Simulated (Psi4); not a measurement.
Single-point calculation, with input and output: AlH3S

The run: single-point calculation of AlH3S. Method and program: HF/STO-3G, RHF (Psi4 1.11).

The geometry comes from this level: PBE0-D4/def2-TZVP.

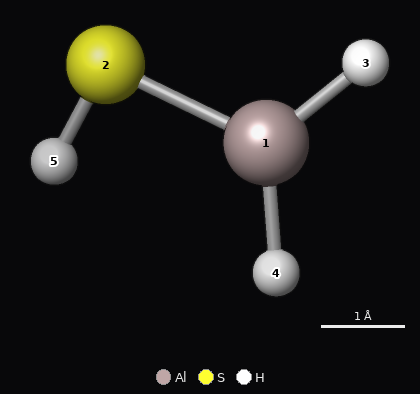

Figure 1. The structure (ball-and-stick view, seen at an oblique angle; atoms are numbered from 1 in the order of the input). Sticks mark near contacts. Bond lengths as drawn: Al–H 1.58 Å, Al–S 2.18 Å and H–S 1.34 Å.

## Key numbers

```json
{"quantity": "outcome", "value": "converged"}
{"quantity": "total energy", "value": "−633.945390 hartree"}
{"quantity": "basis functions", "value": "21"}
{"quantity": "HOMO", "value": "−6.67 eV"}
{"quantity": "LUMO", "value": "8.61 eV"}
{"quantity": "dipole moment", "value": "1.51 D"}
{"quantity": "hardware", "value": "1 thread of Intel Xeon @ 2.50GHz (Skylake/Cascade Lake), 64 GiB of memory available, shared host"}
{"quantity": "wall time", "value": "2 s"}
{"quantity": "peak memory", "value": "0.18 GiB"}
```

## Input (alh3s.py)
```python
import psi4

psi4.set_memory(1600000000)
psi4.set_num_threads(1)
psi4.core.set_output_file('alh3s.out', False)

with open('alh3s.xyz') as f:
    atoms = ''.join(f.readlines()[2:])
m = psi4.geometry('0 1\n' + atoms + 'symmetry c1\nno_reorient\nno_com')

psi4.set_options({
    'basis': 'STO-3G',
    'puream': True,
    'e_convergence': 1e-09,
    'd_convergence': 1e-08,
    'scf_type': 'pk',
})

result, w = psi4.energy("scf", return_wfn=True)
psi4.oeprop(w, "WIBERG_LOWDIN_INDICES", "MAYER_INDICES", "MULLIKEN_CHARGES")
print('E =', round(result, 9))
```

## File alh3s.xyz
```
5
AlH3S
Al    -0.616100    -0.064200    -0.181700
S      1.129100    -0.343100     1.096600
H     -1.981700    -0.650100     0.351100
H     -0.441100     0.696000    -1.556400
H      1.959700     0.287800     0.249000
```

Command:
```bash
python alh3s.py
```

## Output
```
=> Loading Basis Set <=

    Name: STO-3G
    Role: ORBITAL
    Keyword: BASIS

         ---------------------------------------------------------
                                   SCF
                              RHF Reference
                        1 Threads,   1525 MiB Core
         ---------------------------------------------------------

  ==> Geometry <==

    Molecular point group: c1
    Full point group: C1

    Geometry (in Angstrom), charge = 0, multiplicity = 1:

       Center              X                  Y                   Z               Mass
    ------------   -----------------  -----------------  -----------------  -----------------
         AL          -0.616100000000    -0.064200000000    -0.181700000000    26.981538530000
         S            1.129100000000    -0.343100000000     1.096600000000    31.972071174400
         H           -1.981700000000    -0.650100000000     0.351100000000     1.007825032230
         H           -0.441100000000     0.696000000000    -1.556400000000     1.007825032230
         H            1.959700000000     0.287800000000     0.249000000000     1.007825032230

  Running in c1 symmetry.

  Rotational constants: A =      1.92843  B =      0.17355  C =      0.15925 [cm^-1]
  Rotational constants: A =  57812.74778  B =   5202.88241  C =   4774.30832 [MHz]
  Nuclear repulsion =   73.814899731463512

  Charge       = 0
  Multiplicity = 1
  Electrons    = 32
  Nalpha       = 16
  Nbeta        = 16

  ==> Algorithm <==

  SCF Algorithm Type is PK.
  DIIS enabled.
  MOM disabled.
  Fractional occupation disabled.
  Guess Type is SAD.
  Energy threshold   = 1.00e-09
  Density threshold  = 1.00e-08
  Integral threshold = 1.00e-12

  ==> Primary Basis <==

  Basis Set: STO-3G
    Blend: STO-3G
    Number of shells: 13
    Number of basis functions: 21
    Number of Cartesian functions: 21
    Spherical Harmonics?: true
    Max angular momentum: 1

  ==> Integral Setup <==

  Using in-core PK algorithm.
   Calculation information:
      Number of atoms:                   5
      Number of AO shells:              13
      Number of primitives:             39
      Number of atomic orbitals:        21
      Number of basis functions:        21

      Integral cutoff                 1.00e-12
      Number of threads:                 1

  Performing in-core PK
  Using 53592 doubles for integral storage.
  We computed 3820 shell quartets total.
  Whereas there are 4186 unique shell quartets.

  ==> DiskJK: Disk-Based J/K Matrices <==

    J tasked:                  Yes
    K tasked:                  Yes
    wK tasked:                  No
    Memory [MiB]:             1144
    Schwarz Cutoff:          1E-12

  Minimum eigenvalue in the overlap matrix is 3.4792116017E-01.
  Reciprocal condition number of the overlap matrix is 1.8820170402E-01.
    Using symmetric orthogonalization.

  ==> Pre-Iterations <==

  SCF Guess: Superposition of Atomic Densities via on-the-fly atomic UHF (no occupation information).

   -------------------------
    Irrep   Nso     Nmo
   -------------------------
     A         21      21
   -------------------------
    Total      21      21
   -------------------------

  ==> Iterations <==

                        Total Energy        Delta E     RMS |[F,P]|

   @RHF iter SAD:  -632.10561029952726   -6.32106e+02   0.00000e+00
   @RHF iter   1:  -633.88606058287337   -1.78045e+00   1.17656e-02 DIIS/ADIIS
   @RHF iter   2:  -633.94335061494064   -5.72900e-02   2.34417e-03 DIIS/ADIIS
   @RHF iter   3:  -633.94527671450055   -1.92610e-03   3.41834e-04 DIIS/ADIIS
   @RHF iter   4:  -633.94538004476874   -1.03330e-04   8.71623e-05 DIIS
   @RHF iter   5:  -633.94538934902005   -9.30425e-06   1.26093e-05 DIIS
   @RHF iter   6:  -633.94538950297181   -1.53952e-07   1.24459e-06 DIIS
   @RHF iter   7:  -633.94538950420542   -1.23362e-09   1.85207e-07 DIIS
   @RHF iter   8:  -633.94538950422952   -2.41016e-11   3.38452e-08 DIIS
   @RHF iter   9:  -633.94538950423066   -1.13687e-12   4.09164e-09 DIIS
  Energy and wave function converged.

  ==> Post-Iterations <==

    Orbital Energies [Eh]
    ---------------------

    Doubly Occupied:

       1A    -90.646946     2A    -57.810447     3A     -8.563776
       4A     -6.195612     5A     -6.193716     6A     -6.191250
       7A     -4.739238     8A     -2.967100     9A     -2.966556
      10A     -2.965213    11A     -0.841050    12A     -0.497369
      13A     -0.418675    14A     -0.349904    15A     -0.283937
      16A     -0.245114

    Virtual:

      17A      0.316300    18A      0.398033    19A      0.520374
      20A      0.594900    21A      0.696165

    Final Occupation by Irrep:
              A
    DOCC [    16 ]
    NA   [    16 ]
    NB   [    16 ]

  @RHF Final Energy:  -633.94538950423066

   => Energetics <=

    Nuclear Repulsion Energy =             73.8148997314635125
    One-Electron Energy =               -1031.7687705921630368
    Two-Electron Energy =                 324.0084813564689625
    Total Energy =                       -633.9453895042306613

Computation Completed

Properties will be evaluated at   0.000000,   0.000000,   0.000000 [a0]

Properties computed using the SCF density matrix

 Multipole Moments:

 ------------------------------------------------------------------------------------
     Multipole            Electronic (a.u.)      Nuclear  (a.u.)        Total (a.u.)
 ------------------------------------------------------------------------------------

 L = 1.  Multiply by 2.5417464519 to convert [e a0] to [Debye]
 Dipole X            :        -18.4208373           18.1285207           -0.2923166
 Dipole Y            :         11.5085314          -11.3204044            0.1881270
 Dipole Z            :        -27.3690502           26.8855115           -0.4835386
 Magnitude           :                                                    0.5955253

 ------------------------------------------------------------------------------------

	total time  =          0 seconds =       0.00 minutes

Properties will be evaluated at   0.000000,   0.000000,   0.000000 [a0]
OEProp: No title given, name of density matrix used for the following properties is 'SCF density'
  Mulliken Charges: (a.u.)
   Center  Symbol    Alpha    Beta     Spin     Total
       1    AL     6.10200  6.10200  0.00000  0.79600
       2     S     8.09973  8.09973  0.00000 -0.19946
       3     H     0.63285  0.63285  0.00000 -0.26570
       4     H     0.63229  0.63229  0.00000 -0.26458
       5     H     0.53313  0.53313  0.00000 -0.06626

   Total alpha = 16.00000, Total beta = 16.00000, Total charge =  0.00000

  Mayer Bond Indices:

  Irrep: 1 Size: 5 x 5

                 1                   2                   3                   4                   5

    1     0.00000000000000     0.97852208378306     0.88009907603529     0.87814982400662     0.00733289605110
    2     0.97852208378306     0.00000000000000     0.02521534342986     0.03029114902683     0.98447921117301
    3     0.88009907603529     0.02521534342986     0.00000000000000     0.02092361606864     0.00316508840502
    4     0.87814982400662     0.03029114902683     0.02092361606864     0.00000000000000     0.00063272229347
    5     0.00733289605110     0.98447921117301     0.00316508840502     0.00063272229347     0.00000000000000

  Atomic Valences:

 #  #
 Irrep: 1
      1:    2.744103879876063
      2:    2.018507787412750
      3:    0.929403123938813
      4:    0.929997311395561
      5:    0.995609917922596

  Wiberg Bond Indices using Orthogonal Lowdin Orbitals:

  Irrep: 1 Size: 5 x 5

                 1                   2                   3                   4                   5

    1     0.00000000000000     1.03762165637844     0.90357849811880     0.90226942381952     0.00426089490282
    2     1.03762165637844     0.00000000000000     0.01937354238053     0.02362405647477     0.98469517081046
    3     0.90357849811880     0.01937354238053     0.00000000000000     0.01392098583546     0.00325733303799
    4     0.90226942381952     0.02362405647477     0.01392098583546     0.00000000000000     0.00081501025940
    5     0.00426089490282     0.98469517081046     0.00325733303799     0.00081501025940     0.00000000000000

  Atomic Valences:

 #  #
 Irrep: 1
      1:    2.847730473219592
      2:    2.065314426044202
      3:    0.940130359372779
      4:    0.940629476389139
      5:    0.993028409010678
```

## Standard output
```
E = -633.945389504
```

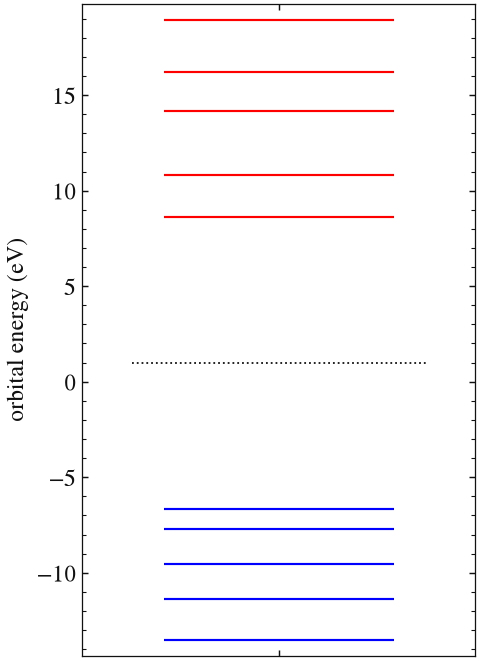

Figure 2. Orbital energies near the frontier; the dotted line parts filled from empty levels, and levels within 0.02 eV of each other stand side by side. Highest filled −6.67 eV, lowest empty 8.61 eV, 15.28 eV apart.
